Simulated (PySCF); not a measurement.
**YbF2: structure of the singlet**

Aim: relax YbF2 as a singlet from a hand-made bent geometry, check by its vibrations whether the end is a minimum, and collect its spectrum and constants.

Computed with PySCF 2.14.0. Level: PBE, basis Yb def2-SVP with ECP28, F def2-SVP, scalar-relativistic core potentials, no spin–orbit coupling, density fitting.

## (1) Where the work starts

3 atoms, charge 0, spin multiplicity 1.

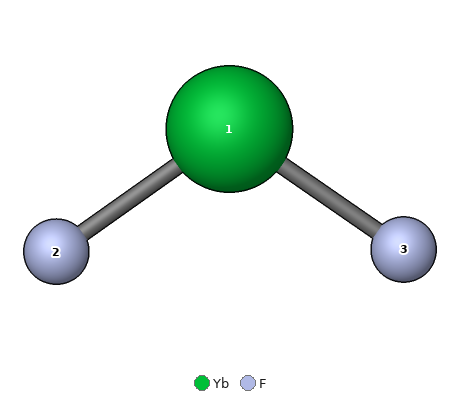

Start geometry, drawn with ytterbium green, fluorine light blue; atoms are numbered from 1 in the order of the file.

```xyz
3
charge 0 multiplicity 1
Yb    0.0000    0.0000    0.0000
F     1.9168    0.0000    1.3422
F    -1.9168    0.0000    1.3422
```

## (2) The SCF at the typed geometry

The steps below are one call of a driver around PySCF. For each, scf.py gives the equivalent set-up of the SCF; relaxations use the driver's own optimiser. After this first run the driver tries any further starts and a stability analysis.

scf.py

```python
from pyscf import gto, scf, dft
mol = gto.M(atom='''
Yb     0.000000     0.000000     0.000000
F      1.916800     0.000000     1.342200
F     -1.916800     0.000000     1.342200''',
    basis={'Yb': 'def2-SVP', 'F': 'def2-SVP'},
    ecp={'Yb': 'def2-SVP'},
    charge=0, spin=0)
mf = dft.RKS(mol, xc='PBE')
mf.grids.atom_grid = (50, 194)
mf.grids.prune = None
aux = {'Yb': 'def2-universal-JKFIT', 'F': 'def2-universal-JKFIT'}
mf = mf.density_fit(auxbasis=aux)
mf.conv_tol = 1e-08
mf.diis_space = 10
mf.max_cycle = 60
mf.verbose = 4
# dm0: spherical densities of the free atoms in this basis, scaled to the electron count
mf.diis, mf.max_cycle = scf.ADIIS(), 15
mf.kernel(dm0)
mf.diis, mf.max_cycle = True, 60
mf.kernel(mf.make_rdm1())
```

On the command line:

```console
OMP_NUM_THREADS=2 python axn.py task.json out
```

The log of the run (excerpt; [...] marks lines left out):

```text
[... the frontier levels of the middle cycles are left out ...]
init E= -1358.89345533506
cycle= 1 E= -1326.14673167023  delta_E= 32.7  |g|= 17.3  |ddm|= 4.46
  HOMO = -2.02119012914795  LUMO = -1.98663321867183  gap/eV = 0.94034
cycle= 2 E= -1191.47223134434  delta_E=  135  |g|= 38.5  |ddm|=   37
cycle= 3 E= -317.633239486374  delta_E=  874  |g|= 26.4  |ddm|= 45.9
cycle= 4 E= -1348.90210955945  delta_E= -1.03e+03  |g|= 13.6  |ddm|= 26.2
cycle= 5 E= -1322.69950413857  delta_E= 26.2  |g|= 8.91  |ddm|= 9.22
cycle= 6 E= -1358.8043474998  delta_E= -36.1  |g|= 1.12  |ddm|= 7.94
cycle= 7 E= -1355.66527985486  delta_E= 3.14  |g|= 6.28  |ddm|= 3.15
cycle= 8 E= -1358.8832677116  delta_E= -3.22  |g|= 1.16  |ddm|= 2.82
cycle= 9 E= -1357.09590138311  delta_E= 1.79  |g|= 4.95  |ddm|= 2.76
cycle= 10 E= -1358.9102732745  delta_E= -1.81  |g|= 0.617  |ddm|= 2.36
cycle= 11 E= -1357.98594931559  delta_E= 0.924  |g|= 3.73  |ddm|= 1.93
cycle= 12 E= -1358.97490337525  delta_E= -0.989  |g|= 0.239  |ddm|= 1.88
cycle= 13 E= -1358.96174811431  delta_E= 0.0132  |g|= 0.441  |ddm|= 0.474
cycle= 14 E= -1358.95269386953  delta_E= 0.00905  |g|= 0.646  |ddm|= 0.698
[... 1 cycles left out ...]
SCF not converged.
init E= -1358.9809171517
cycle= 1 E= -1356.98774990809  delta_E= 1.99  |g|=  4.9  |ddm|= 2.42
cycle= 2 E= -1310.32294030974  delta_E= 46.7  |g|= 19.7  |ddm|= 9.06
cycle= 3 E= -1356.81898830651  delta_E= -46.5  |g|= 5.72  |ddm|= 8.76
cycle= 4 E= -1341.53947977179  delta_E= 15.3  |g|= 9.84  |ddm|= 5.65
cycle= 5 E= -1358.25493983579  delta_E= -16.7  |g|= 3.18  |ddm|= 4.36
cycle= 6 E= -1358.69011491808  delta_E= -0.435  |g|= 2.03  |ddm|= 0.482
cycle= 7 E= -1358.95844066175  delta_E= -0.268  |g|= 0.571  |ddm|= 0.845
cycle= 8 E= -1358.97304322024  delta_E= -0.0146  |g|= 0.272  |ddm|= 0.548
cycle= 9 E= -1358.98293258778  delta_E= -0.00989  |g|= 0.0736  |ddm|= 0.25
cycle= 10 E= -1358.98325271008  delta_E= -0.00032  |g|= 0.00885  |ddm|= 0.0494
cycle= 11 E= -1358.98326410214  delta_E= -1.14e-05  |g|= 0.00137  |ddm|= 0.00754
cycle= 12 E= -1358.98326450501  delta_E= -4.03e-07  |g|= 0.000321  |ddm|= 0.00185
cycle= 13 E= -1358.98326452162  delta_E= -1.66e-08  |g|= 0.000219  |ddm|= 0.000493
cycle= 14 E= -1358.98326452501  delta_E= -3.39e-09  |g|= 4.22e-05  |ddm|= 0.000248
  HOMO = -0.141540902260365  LUMO = -0.12021779561925  gap/eV = 0.58023
Extra cycle  E= -1358.9832645177  delta_E= 7.31e-09  |g|= 0.000351  |ddm|= 0.000323
converged SCF energy = -1358.9832645177
```

This step, with its further starts and checks, ran for 51 s (2 threads of Arm Neoverse V1, shared host).

The starts that the driver tried:

| start | energy (Eh) |
| --- | --- |
| the minimal-basis guess | -1358.983265 |
| a thermally smeared density | -1358.983265 |
| a smeared PBE density | -1358.983265 |

The test of internal stability and the other starts found no lower closed-shell solution.

## (3) Bent start, singlet: relaxation

The program finds C2v symmetry in the start, which this walk keeps. Threshold on the gradient: 0.0003 Eh/bohr, with a further test on the energy change.

Edit scf.py of step 2 so:

```diff
@@ -3,3 +3,3 @@
-Yb     0.000000     0.000000     0.000000
-F      1.916800     0.000000     1.342200
-F     -1.916800     0.000000     1.342200''',
+Yb     0.000000     0.000000    -0.240636
+F      1.916800     0.000000     1.101564
+F     -1.916800     0.000000     1.101564''',
@@ -18,5 +18 @@
-# dm0: spherical densities of the free atoms in this basis, scaled to the electron count
-mf.diis, mf.max_cycle = scf.ADIIS(), 15
-mf.kernel(dm0)
-mf.diis, mf.max_cycle = True, 60
-mf.kernel(mf.make_rdm1())
+mf.kernel()
```

Energy and gradient, step by step:

| step | energy (Eh) | change (kJ/mol) | largest symmetric gradient (Eh/bohr) |
| --- | --- | --- | --- |
| 0 | -1358.983265 | 0.00 | 0.07414 |
| 1 | -1359.016967 | -88.49 | 0.05160 |
| 2 | -1359.025762 | -111.58 | 0.06055 |
| 3 | -1359.034949 | -135.70 | 0.01297 |
| 4 | -1359.035836 | -138.03 | 0.00355 |
| 5 | -1359.035964 | -138.36 | 0.00159 |
| 6 | -1359.036003 | -138.46 | 0.00155 |
| 7 | -1359.036053 | -138.60 | 0.00024 |
| 8 | -1359.036049 | -138.59 | 0.00003 |

The walk took 54 s.

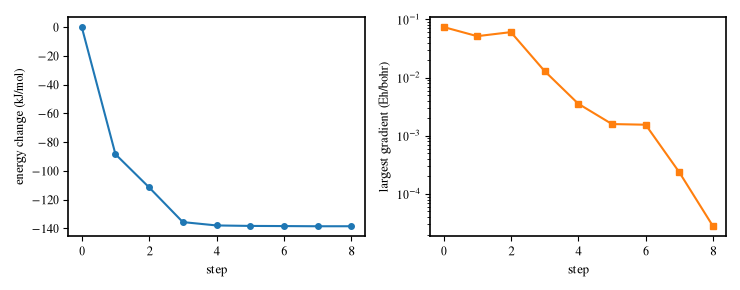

Energy and largest gradient along the walk.

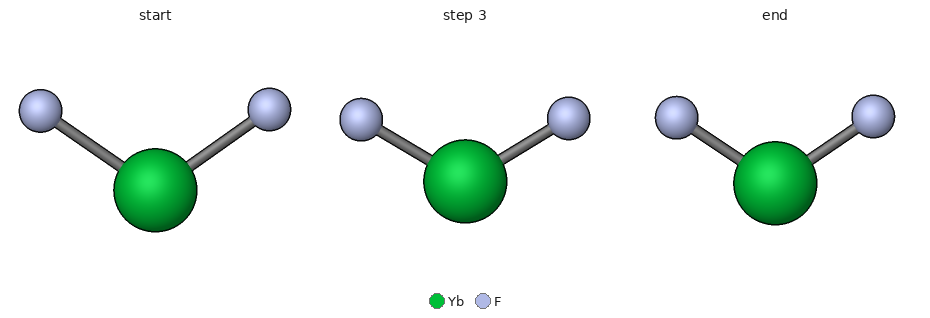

Start and end of the relaxation, with a step between.

It settles in C2v symmetry, 138.6 kJ/mol below the start, after 8 steps: Yb–F 1.986 Å (×2); F–Yb–F 112.1°.

## (4) Hessian and properties

The point is checked on the finer grid, and tightened if its gradient asks for it. The Hessian and the dipole derivatives come from central differences of analytic gradients, with steps of 0.02 bohr.

Edit scf.py of step 3 so:

```diff
@@ -3,3 +3,3 @@
-Yb     0.000000     0.000000    -0.240636
-F      1.916800     0.000000     1.101564
-F     -1.916800     0.000000     1.101564''',
+Yb    -0.000000     0.000000    -0.186879
+F      1.661482     0.000000     0.904288
+F     -1.661482     0.000000     0.904288''',
@@ -10 +10 @@
-mf.grids.atom_grid = (50, 194)
+mf.grids.atom_grid = (75, 302)
@@ -14 +14 @@
-mf.conv_tol = 1e-08
+mf.conv_tol = 1e-10
```

This SCF starts from the last density.

SCF at the final geometry:

```text
init E= -1359.03665547551
  HOMO = -0.113905826069104  LUMO = -0.0986785862284921  gap/eV = 0.41435
cycle= 1 E= -1359.03665543318  delta_E= 4.23e-08  |g|= 0.000788  |ddm|= 0.000562
  HOMO = -0.114202440749732  LUMO = -0.0987312983430089  gap/eV = 0.42099
cycle= 2 E= -1359.0366443516  delta_E= 1.11e-05  |g|= 0.0128  |ddm|= 0.00912
  HOMO = -0.113923054539675  LUMO = -0.0986816272348245  gap/eV = 0.41474
cycle= 3 E= -1359.03665547566  delta_E= -1.11e-05  |g|= 8.98e-06  |ddm|= 0.00859
  HOMO = -0.113922848227896  LUMO = -0.0986816218422789  gap/eV = 0.41473
cycle= 4 E= -1359.03665547568  delta_E= -1.14e-11  |g|= 1.53e-06  |ddm|= 7.56e-06
  HOMO = -0.113923192403545  LUMO = -0.09868162997034  gap/eV = 0.41474
Extra cycle  E= -1359.03665547566  delta_E= 1.93e-11  |g|= 1.71e-05  |ddm|= 1.21e-05
converged SCF energy = -1359.03665547566
```

The whole step took 1.7 min.

Geometry: C2v; Yb–F 1.988 Å (×2); F–Yb–F 113.4°.

Modes, for the most abundant isotopes:

| symmetry | ω (cm⁻¹) | IR (km/mol) | type |
| --- | --- | --- | --- |
| a1 | 118 | 9.4 | bend |
| b2 | 544 | 111 | stretch |
| a1 | 550 | 64.0 | stretch |

Every mode is real; the point is a minimum.

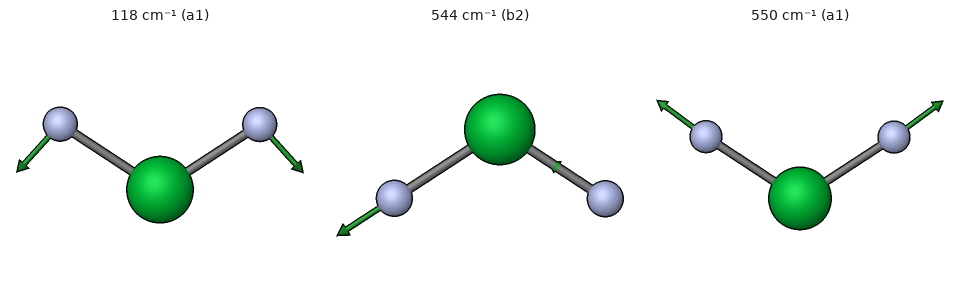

Displacements of 3 of the modes, as arrows (one member where a mode is degenerate).

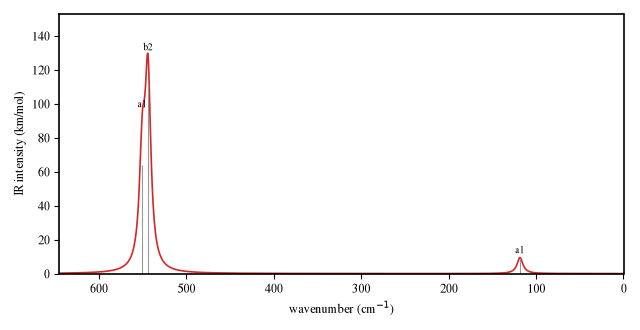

The harmonic infrared spectrum (widths in cm⁻¹). Lines are broadened to a width of 8 cm⁻¹ (Lorentzian).

Constants and moments:

```yaml
Dipole_moment: 5.37 D
Highest_occupied_level: -3.10 eV
Lowest_empty_level: -2.69 eV
Rotational_constants: 0.454, 0.1607, 0.1187 cm⁻¹
Zero-point_energy: 7.2 kJ/mol
Principal_polarisabilities: 35.6, 40.7, 42.5 bohr³
Principal_traceless_quadrupole_moments_about_the_centre_of_mass: -13.25, 3.05, 10.20 D Å
Entropy_at_298.15_K_and_1_bar: 291.1 J/(mol K)
Heat_capacity_Cp_at_298.15_K: 50.9 J/(mol K)
Enthalpy_at_298.15_K_above_0_K: 12.76 kJ/mol
Rotational_symmetry_number: 2
```

Charges (e) and bond orders:

```json
{"atom": "Yb1", "Mulliken": "0.88", "Löwdin": "0.43", "polar tensor": "1.41", "Mayer order to Yb1": "–"}
{"atom": "F2,3", "Mulliken": "-0.44", "Löwdin": "-0.21", "polar tensor": "-0.71", "Mayer order to Yb1": "1.01"}
```

Mulliken populations on Yb1 (outside its core potential): s 4.32, p 12.24, d 10.71, f 13.84.

## (5) Stability of the closed shell

At the lowest minimum the closed shell is tested against spin polarisation, on the (50, 194) grid. It is unstable: an open-shell solution lies lower. That solution was not followed to a minimum here.

## (6) Outcome

```
                            quantity                                                            value
                             minimum  singlet, C2v (closed shell, unstable towards spin polarisation)
                            geometry                                 Yb–F 1.988 Å (×2); F–Yb–F 113.4°
                  wavenumbers (cm⁻¹)                                     118 (a1), 544 (b2), 550 (a1)
                       dipole moment                                                           5.37 D
highest occupied, lowest empty level                                                  -3.10, -2.69 eV
          polar-tensor charge of Yb1                                                          +1.41 e
                   zero-point energy                                                       7.2 kJ/mol
```

The bent start keeps its C2v symmetry and ends in a minimum. In the infrared the band at 544 cm⁻¹ (b2, stretch) leads. With 5.4 D the molecule is strongly polar. Other starts or spin states, not run here, may lie lower. Spin polarisation would lower this closed shell, so its numbers describe a constrained state. Spin–orbit coupling is left out.

The search up to here ran for 3.5 min (2 threads of Arm Neoverse V1, shared host).
